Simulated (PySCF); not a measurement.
**Run report: C6H8, NMR shielding calculation**

- system: C6H8 (1-hexen-4-yne), SMILES C=CCC#CC
- method: GIAO KT2/pcSseg-1 NMR shielding, non-relativistic, gas phase (PySCF 2.14.0)

The run did not end well. The geometry comes from this level: GFN2-xTB, MD frame at 6100.5 fs, 500 K.

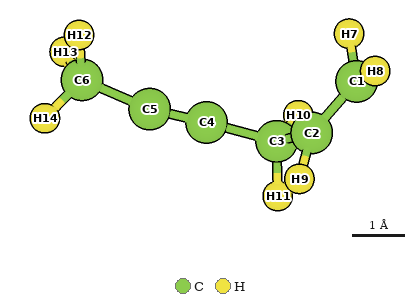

*The input geometry (ball-and-stick view, seen at a tilt; atoms are numbered from 1 in the order of the input).*

**What the run reported**

```csv
quantity,value
outcome,not converged
total energy,−237.464436 hartree
HOMO,−5.96 eV
LUMO,−1.21 eV
dipole moment,0.74 D
hardware,"1 CPU thread, shared host"
wall time,4.7 s
peak memory,0.46 GiB
```

**What went wrong**

Some settings of this run were drawn to be unusual or wrong. The run did not converge. At least one of its steps failed, so the values that rest on that step are not results.

**Input**
```
{"job": {"kind": "nmr", "xc": "KT2", "basis": "pcSseg-1", "pop": false, "scf": {"max_cycle": 3}}, "charge": 0, "multiplicity": 1}
C      0.196347    -3.705634    -5.051920
C      0.565572    -2.433115    -5.296250
C     -0.347334    -1.461750    -5.964927
C      0.291953    -1.311609    -7.256159
C      0.828194    -1.162031    -8.284653
C      1.195394    -1.101886    -9.672382
H     -0.600983    -4.121192    -5.745833
H      0.961570    -4.458182    -4.710697
H      1.407853    -1.848480    -4.955311
H     -1.351903    -1.716003    -5.982066
H     -0.382471    -0.461458    -5.442994
H      1.623241    -2.082623   -10.075907
H      0.372296    -1.036135   -10.357461
H      1.929793    -0.323808    -9.848835
```

The first line tells a small driver script what to run in PySCF; the rest is the geometry in Å.

Command:
```bash
OMP_NUM_THREADS=1 python <driver script> task.json out
```

**The program's output**
```
final grid: 110224 points
cycle   1  E = -237.3789287646  dE =  6.195e-01  |g| = 5.470e-01  |ddm| = 3.640e+00
cycle   2  E = -237.3320675204  dE =  4.686e-02  |g| = 6.737e-01  |ddm| = 1.816e+00
cycle   3  E = -237.4644355833  dE = -1.324e-01  |g| = 6.459e-02  |ddm| = 1.160e+00
SCF not converged, last energy = -237.4644355833
```

Hardware: one thread of Arm Neoverse V2. The machine was shared with other jobs.
